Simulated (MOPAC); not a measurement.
# C2HCl2FSi (SMILES C#C[Si](F)(Cl)Cl) at PM3

What is the vertical ionisation energy of C2HCl2FSi at PM3? 

The results are computed with MOPAC 23.2.5.

## (1) Starting point

C2HCl2FSi: 7 atoms, total charge 0, spin state singlet. SMILES: `C#C[Si](F)(Cl)Cl`. Geometry: optimised at PM3.

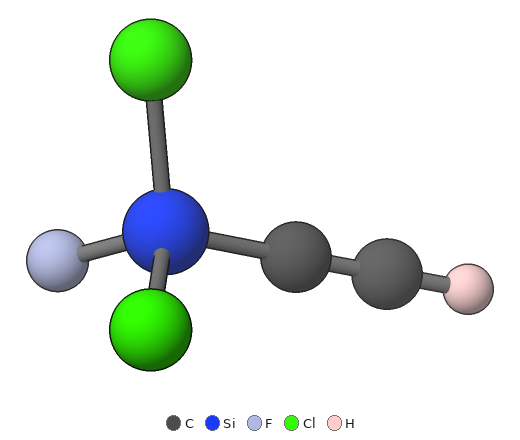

The structure, seen from a chosen angle (carbon dark grey, silicon blue, fluorine light blue, chlorine green, hydrogen pink).

## (2) Vibrational wavenumbers at PM3

mol.mop

```
PM3 THERMO(298,398,100) FORCE AUX(PRECISION=9) THREADS=1
C2HCl2FSi charge 0

C      1.572147 +1    -0.393585 +1     1.166021 +1
C      0.621899 +1    -0.214174 +1     0.461746 +1
Si    -0.745561 +1     0.079667 +1    -0.555640 +1
F     -1.531177 +1    -1.222598 +1    -0.972081 +1
Cl    -0.161990 +1     0.995277 +1    -2.318840 +1
Cl    -2.115904 +1     1.305418 +1     0.396992 +1
H      2.418610 +1    -0.552368 +1     1.793277 +1
```

On the command line:

```
mopac mol.mop
```

mol.out, shortened:

```text
MOPAC v23.2.5
PM3 CALCULATION RESULTS
[...]
           Empirical Formula: C2 H Si F Cl2  =     7 atoms
      MOLECULAR POINT GROUP   :   Cs
[...]
 DIPOLE           X         Y         Z       TOTAL
 POINT-CHG.    -1.600    -0.944    -0.004     1.858
 HYBRID        -1.244    -0.282    -0.001     1.276
 SUM           -2.844    -1.225    -0.005     3.097
          GRADIENT NORM =   0.00774
[...]
          ZERO POINT ENERGY      16.042 KCAL/MOL
[...]
 FREQUENCY           100.34         C 1 -- C 2         +60.7% (247.4%)      0.0%
[...]
 FREQUENCY           115.38         C 2 -- Si3         +27.1% (212.7%)     26.5%
[...]
 FREQUENCY           889.24         C 1 -- H 7         +86.7% ( 93.1%)      0.0%
[...]
 FREQUENCY           932.02         Si3 -- F 4         +61.3% ( 99.4%)     99.9%
[...]
 FREQUENCY          2217.53         C 1 -- C 2         +64.6% (100.2%)    100.0%
[...]
 FREQUENCY          3345.80         C 1 -- H 7         +94.2% ( 99.2%)    100.0%
[...]
   TEMP. (K)   PARTITION FUNCTION   H.O.F.    ENTHALPY  HEAT CAPACITY ENTROPY
                                   KCAL/MOL   CAL/MOLE    CAL/K/MOL  CAL/K/MOL
 298.00  VIB.     0.6213D+02                  2993.2054    17.9197    18.2499
         ROT.     0.4469D+06                   888.2803     2.9808    28.8346
         INT.     0.2777D+08                  3881.4857    20.9005    47.0845
         TRA.     0.1654D+28                  1480.4672     4.9680    40.7823
         TOT.                     -135.166    5361.9529    25.8685    87.8669
 298.00  VIB.     0.6213D+02                  2993.2054    17.9197    18.2499
         ROT.     0.4469D+06                   888.2803     2.9808    28.8346
[...]
           FORCE CONSTANT IN CARTESIAN COORDINATES (Millidynes/A)
    ATOM   CHEMICAL       X               Y               Z
   NUMBER   SYMBOL  FORCE CONSTANT  FORCE CONSTANT  FORCE CONSTANT
      1       C       23.561783        1.350624        1.340987
      2       C       20.463634        1.248294        1.193914
      3      Si        4.500580        5.531226        1.992652
      4       F        1.403426        4.885453        0.349629
      5      Cl        0.309365        0.478513        0.925377
      6      Cl        0.309627        0.486777        0.916850
      7       H        5.993995        0.341435        0.339628
[...]
 * JOB ENDED NORMALLY *
[...]
```

Wall time 0.08 s (1 thread of Arm Neoverse V1, shared host).

## (3) The doublet cation: a single-point energy at PM3

mol.mop, as its differences from that of step 2:

```diff
@@ -1,3 +1,3 @@
-PM3 THERMO(298,398,100) FORCE AUX(PRECISION=9) THREADS=1
-C2HCl2FSi charge 0
+PM3 DOUBLET 1SCF DISP CHARGE=1 AUX(PRECISION=6) THREADS=1
+
```

On the command line:

```
mopac mol.mop
```

mol.out, shortened:

```text
MOPAC v23.2.5
PM3 CALCULATION RESULTS
[...]
           Empirical Formula: C2 H Si F Cl2  =     7 atoms
      MOLECULAR POINT GROUP   :   Cs
[...]
     SCF FIELD WAS ACHIEVED
[...]
                              SUM =        104.57055 KCAL/MOL = FINAL HEAT OF FORMATION
          TOTAL ENERGY            =      -1391.80780 EV
          ELECTRONIC ENERGY       =      -3590.99994 EV
          CORE-CORE REPULSION     =       2199.19214 EV
          COSMO AREA              =        145.74 SQUARE ANGSTROMS
          COSMO VOLUME            =        136.94 CUBIC ANGSTROMS
          IONIZATION POTENTIAL    =         15.261752 EV
          ALPHA SOMO LUMO (EV)    =        -15.724 -6.197
          BETA  SOMO LUMO (EV)    =        -15.262-10.185
          NO. OF ALPHA ELECTRONS  =         17
          NO. OF BETA  ELECTRONS  =         16
          MOLECULAR WEIGHT        =        143.0198         POINT GROUP:  Cs
[...]
                             CARTESIAN COORDINATES
   1    C        1.572147000    -0.393585000     1.166021000
   2    C        0.621899000    -0.214174000     0.461746000
   3   Si       -0.745561000     0.079667000    -0.555640000
   4    F       -1.531177000    -1.222598000    -0.972081000
   5   Cl       -0.161990000     0.995277000    -2.318840000
   6   Cl       -2.115904000     1.305418000     0.396992000
   7    H        2.418610000    -0.552368000     1.793277000
           Empirical Formula: C2 H Si F Cl2  =     7 atoms
      MOLECULAR POINT GROUP   :   Cs
[...]
              NET ATOMIC CHARGES AND DIPOLE CONTRIBUTIONS
  ATOM NO.   TYPE          CHARGE      No. of ELECS.   s-Pop       p-Pop
    1          C           0.086707        3.9133     1.23029     2.68300
    2          C          -0.581620        4.5816     1.30714     3.27448
    3         Si           1.212081        2.7879     0.85108     1.93684
    4          F          -0.249261        7.2493     1.59595     5.65331
    5         Cl           0.151057        6.8489     1.97212     4.87682
    6         Cl           0.177570        6.8224     1.97195     4.85048
    7          H           0.203466        0.7965     0.79653
 DIPOLE           X         Y         Z       TOTAL
 POINT-CHG.     0.277     1.887     0.249     1.923
 HYBRID         0.886    -0.653     0.721     1.316
 SUM            1.163     1.234     0.969     1.953
[...]
                    (S**2)  =    0.763512
[...]
 * JOB ENDED NORMALLY *
[...]
```

Run time: 0.04 s. Hardware: 1 thread of Arm Neoverse V1, shared host.

## (4) Results

At PM3:

```
                                          quantity            value
                     run 2, PM3: heat of formation  -135.2 kcal/mol
            run 2, PM3: lowest harmonic wavenumber         100 cm⁻¹
           run 2, PM3: highest harmonic wavenumber        3346 cm⁻¹
                     run 2, PM3: zero-point energy      67.1 kJ/mol
                      doublet cation: total energy     -51.14799 Eh
              doublet cation: HOMO energy (α spin)        -15.72 eV
                 doublet cation: heat of formation   104.6 kcal/mol
                              doublet cation: ⟨S²⟩            0.764
vertical ionisation energy (to the doublet cation)        10.396 eV
```

**Reading.** Removing an electron at fixed nuclei costs 10.40 eV (240 kcal/mol). All 15 modes are real, so the shape is a minimum at this level.
